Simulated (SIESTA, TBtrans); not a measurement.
# Green-function transport: 3 layers of LiF(001) between ordered CoFe, Fe at both faces (100) leads (relaxed at zero bias, lead layers held), part 5 of 5

Which level of theory is enough for the transmission of 3 layers of LiF(001) between ordered CoFe, Fe at both faces (100) leads (relaxed at zero bias, lead layers held)? The current runs along the third cell vector; the first and last atoms are layers of the leads.

SIESTA 5.4.2 and TBtrans 5.4.2; PBE, numerical atomic orbitals (DZP), PseudoDojo norm-conserving files converted to PSML; other levels are named step by step (the session's first sound run).

So far, conductance (G₀): step 5 (transmission at zero bias, case PBE, DZP, periodic) 5.0e-4.

## Step 7: T(E) at 0 V, case basis SZP

This step: PBE, numerical atomic orbitals (SZP), PseudoDojo norm-conserving files converted to PSML; Hamiltonian of the periodic cell between leads' self-energies (TBtrans 5.4.2).

Contents of TBT.fdf:

```
TS.Voltage 0 eV
TBT.HS DEV.TSHS
%block TBT.k
  18 0 0 0.0
  0 18 0 0.0
  0 0 1 0.0
%endblock TBT.k
%block TBT.Contour.line
  from -1.02 eV to 1.02 eV
  delta 0.04 eV
  method mid-rule
%endblock TBT.Contour.line
TBT.T.Bulk true
TBT.DOS.Gf true
TBT.T.Eig 0
TBT.Elecs.Eta 0.0001 eV
%include DEV.fdf
```

Run with:

```console
OMP_NUM_THREADS=1 mpirun -n 4 tbtrans TBT.fdf > szp.tbt0.out
```

The log of the run:

```text
[set-up: chosen lines alone; mixer, timer, moment and ruler lines and repeats of a warning are left out throughout]
                           *  WELCOME TO TBtrans  *
reinit: Reading from file TBT.fdf
reinit: System Label: DEV
tbt: Number of transport k-points = 164
tbt: Electronic temperature (reference)             =  300.0000 K
tbt: No applied bias
tbt:           >> Electrodes <<
tbt: >> Left
tbt:   Chemical shift                               =    0.000000 eV
tbt:   Electronic temperature                       =  300.000000 K
[...]
Left principal cell is perfect!
 Right principal cell is perfect!
Region (11): [A]-device
  [ 7 -- 17 ]
  [ 1 -- 6 ]
  [ 18 -- 23 ]
  [ 14 -- 17 ]
Region (3): [TRI] device region
tbt: [memory] sum of electrode and sparse: 6.499 MB
tbt: Estimated file size of DEV.TBT_UP.nc: 8.497 MB
[...]
Currents (ensure entire Fermi function window):
Left -> Right, V [V] / I [A]:  0.00000     V /  0.00000     A
Left -> Right, V [V] / P [W]:  0.00000     V /  0.00000     W
[...]
tbt: Estimated file size of DEV.TBT_DN.nc: 8.497 MB
[...]
Currents (ensure entire Fermi function window):
Left -> Right, V [V] / I [A]:  0.00000     V /  0.00000     A
Left -> Right, V [V] / P [W]:  0.00000     V /  0.00000     W
```

Elapsed: 2.8 min, on 4 MPI ranks of Arm Neoverse V2, shared host; peak memory 0.27 GiB.

Numbers from this step:

```yaml
transmission_of_spin_up: 2.12e-4
transmission_of_spin_down: 0.008402
open_channels_spin_up: 1.219
open_channels_spin_down: 0.6681
conductance: 9.74e-4 G₀
conductance_per_area: 9.24e11 S/m²
```

Each spin. Table of transmission by energy, zero at the Fermi level:

```csv
energy (eV),up,down
-1.000,1.5e-4,1.2e-4
-0.960,2.2e-4,0.00341
-0.840,2.1e-4,2.9e-4
-0.760,3.2e-4,1.3e-6
-0.680,2.0e-4,7.8e-9
-0.520,1.7e-4,1.3e-5
-0.400,1.7e-4,5.3e-6
-0.240,2.3e-4,3.2e-6
-0.200,2.7e-4,3.4e-4
-0.080,1.9e-4,0.00323
0.000,2.1e-4,0.00840
0.080,2.1e-4,2.1e-4
0.120,2.2e-4,2.4e-4
0.240,2.3e-4,2.9e-4
0.400,2.2e-4,3.5e-4
0.520,2.6e-4,3.7e-4
0.680,2.4e-4,0.00165
0.840,2.6e-4,0.00242
1.000,2.7e-4,0.00586
```

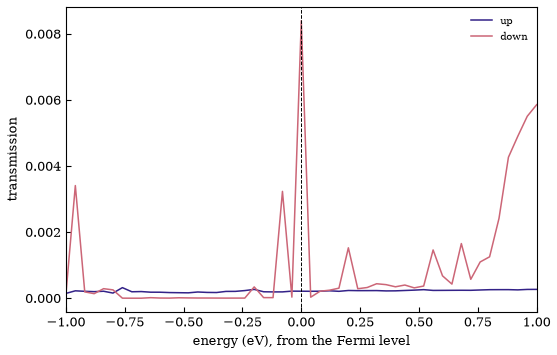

Transmission, plotted against energy.

The conductance is 9.7e-4 G0, 1.9 times that of the case PBE, DZP, periodic. That is a thermal mean; T at the Fermi level itself gives 0.00431 G0, and T(E) is not smooth near it. One point of the energy grid, at -0.00 eV, carries about 89 % of the thermally weighted sum, so the grid doesn't resolve T(E) there and the value is uncertain. Per area that is a resistance of 1.08 Ω µm².

## Step 8: The ladder of levels

This step: transmission of one junction over levels of basis, functional and code, with cost (SIESTA post-processed).

The levels are set side by side. They share one geometry, unless a row names other leads, so they differ by the settings that each row names.

Times from shared hosts. Ladder, by row:

```
             level  program  T at E_F, sum over listed spins  conductance (G0)  r.m.s. of T(E) from the first row  core-minutes, all zero-bias steps
PBE, DZP, periodic  TBtrans                          3.13e-4           5.04e-4                                  0                              69.51
         basis SZP  TBtrans                         0.008613           9.74e-4                           0.001811                              25.56
```

1e-10 stands for smaller values and for energies where a level's lead has no channel. The transmission by energy, zero at the Fermi level:

```
energy (eV)  PBE, DZP, periodic  basis SZP
     -1.000              2.0e-4     2.6e-4
     -0.880              2.9e-4     3.4e-4
     -0.760              4.0e-4     3.2e-4
     -0.640             0.00229     2.0e-4
     -0.520             0.00100     1.8e-4
     -0.400              1.8e-4     1.8e-4
     -0.280              1.4e-4     2.1e-4
     -0.160              6.6e-4     2.1e-4
     -0.040             0.00264     2.5e-4
      0.000              3.1e-4    0.00861
      0.040              3.1e-4     2.4e-4
      0.080             0.00677     4.2e-4
      0.160              5.7e-4     5.1e-4
      0.280              5.1e-4     5.5e-4
      0.400              5.6e-4     5.7e-4
      0.520              5.6e-4     6.3e-4
      0.600             0.00250     9.1e-4
      0.640              5.8e-4     6.7e-4
      0.760              9.3e-4    0.00135
      0.880             0.00289    0.00452
      0.920             0.00602    0.00516
      1.000             0.00344    0.00612
```

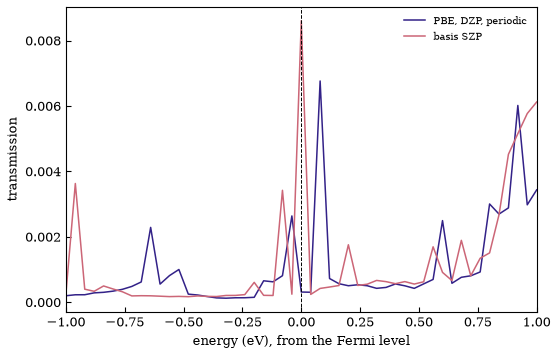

Transmission against energy.

## Step 9: Results

```json
{"conductance, PBE, DZP, periodic": "5.0e-4 G₀", "conductance, basis SZP": "9.7e-4 G₀", "largest force component left on a free atom in the relaxation shown, at its settings": "0.0907 eV/Å"}
```

What this shows: The conductance is 5.0e-4 G0 by PBE, DZP, periodic and spans 5.0e-4 (PBE, DZP, periodic) to 9.7e-4 G0 (basis SZP) over the 2 levels of the ladder counted here; side tests aren't counted. So the choice matters moderately. In the case PBE, DZP, periodic the junction passes 0.052 % of what the lead's channels allow, which is tunnelling. A band edge or a sharp feature lies within a few thermal energies of the Fermi level, so the conductance differs from T(E_F), and it and the thermopower move with small shifts of the levels. Its spin polarisation (up − down)/(up + down) at the Fermi level is 6.6 %, and it runs from -89 to 95 % within 0.08 eV. Among rungs that give a conductance the cost spans 26 to 70 core-minutes on shared hosts, where costs within about 30 % count as alike and the number of cycles enters too; no other level comes within 10 % of the conductance by PBE, DZP, periodic. In the case basis SZP T(E), summed over spins, doesn't run one way near the Fermi level; it lies from 2.4e-4 to 0.0086 within 0.08 eV. The transverse mesh and the energy step were not refined, so the conductance is not shown to be converged. The barrier is strained to the lead's lattice, with one termination and registry; semilocal functionals give it too small a gap. Of the session's 8 records, 1 is not shown: repeated electrode runs and relaxations, cycles of the same form as earlier ones, some side tests of settings, or summaries that rest on unsound runs.

[Logs are printed without paths, hosts, clocks, repeated set-up lines and the standing remarks that a program may print on its own settings, such as how far it seeks lower states.]

[Hosts, paths, dates, database ids (printed as entryN), source tags and the programs' standing remarks are cut or masked in the printed files.]

[The hand estimate by Mott's formula is printed only where it lies within 25 % of the full integral.]
